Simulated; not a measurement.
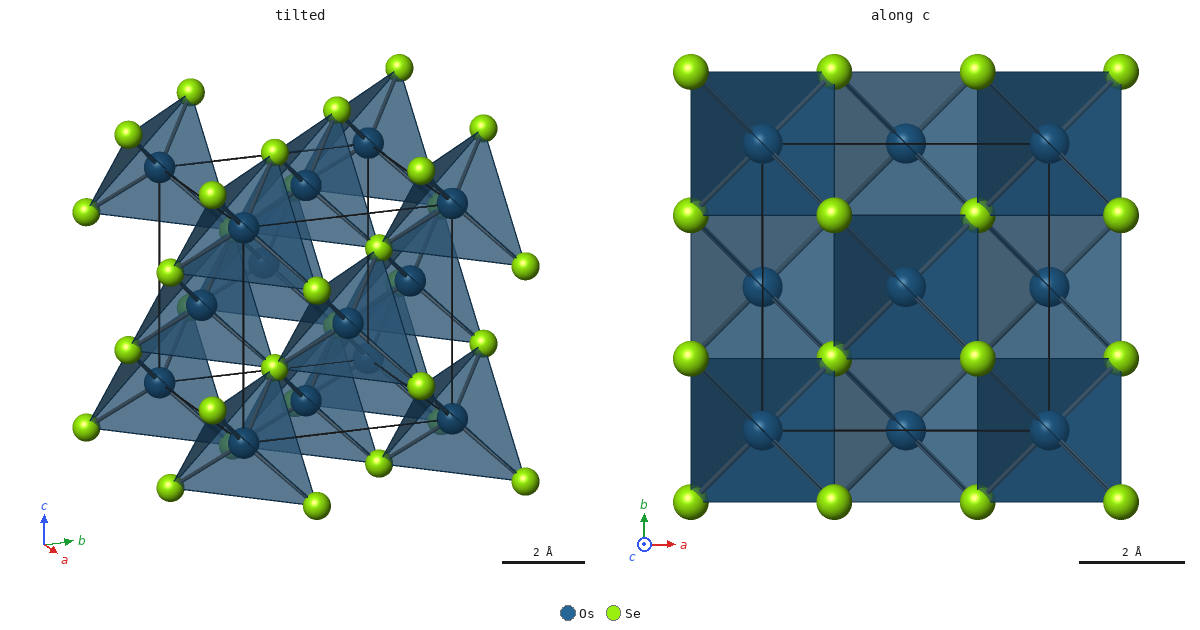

Shown here is a polyhedral view of the crystal, taken slightly off an axis and along the c axis. Lines trace the edges of the conventional unit cell. A few atoms beyond the faces are included.

OsSe, zinc blende (sphalerite type), space group F-43m (No. 216), a = 5.509 Å, b = 5.509 Å, c = 5.509 Å, α = 90.00°, β = 90.00°, γ = 90.00°. The structure comes from a structure type filled with these elements by a generator (whether the compound takes this form wasn't checked). Earlier steps of the study, as a rule a relaxation of our own, may have changed the cell and positions, so they can lie some per cent off the listed ones. It was the input of a calculation with the program.

This one geometry was computed with an electronic-structure code (DFT, plane waves, PAW) at five levels of theory: r2SCAN, PBE, PBE with spin-orbit coupling, LDA and PBEsol.

Which level gives the highest pressure at this volume, and what does that say about its equilibrium volume?

Highest: PBE with spin-orbit coupling (1.0 GPa), which points to the largest equilibrium volume. Lowest, with the smallest volume: LDA (-7.7 GPa). Levels within 0.5 GPa of each other can't be told apart.

How does the band gap change with the level of theory?

All levels give a metal.

Collect the results in a table.

| level | cutoff (eV) | k-mesh of the run's cell | gap (eV) | pressure (GPa) | absolute moment (μB/atom) |
| --- | --- | --- | --- | --- | --- |
| r2SCAN | 500 | 10×10×10 | metal | -3.3 | 0.07 |
| PBE | 420 | 10×10×10 | metal | 0.1 | 0.00 |
| PBE with spin-orbit coupling | 420 | 10×10×10 | metal | 1.0 | 0.00 |
| LDA | 420 | 10×10×10 | metal | -7.7 | 0.00 |
| PBEsol | 420 | 10×10×10 | metal | -5.1 | 0.00 |

Gaps are taken on the k-mesh, the band path or extra points of each run.

Wall-clock times with 2 atoms in the input: LDA single point, 1.8 s; PBEsol single point, 1.8 s; PBE single point, 5.6 s; r2SCAN single point, 10 s; PBE single point with spin-orbit coupling, 29 s. They ran on 2 threads of AMD EPYC 9R45 (Zen 5). Launch command: `dft run input.yaml --threads 2 --pin off --max-ram 2662MiB --backend cpu --events-out ev --progress --plain --runs-dir out`. The times give a sense of scale, and aren't a controlled comparison. The hosts were shared, so the times are rough. The program was a development build.
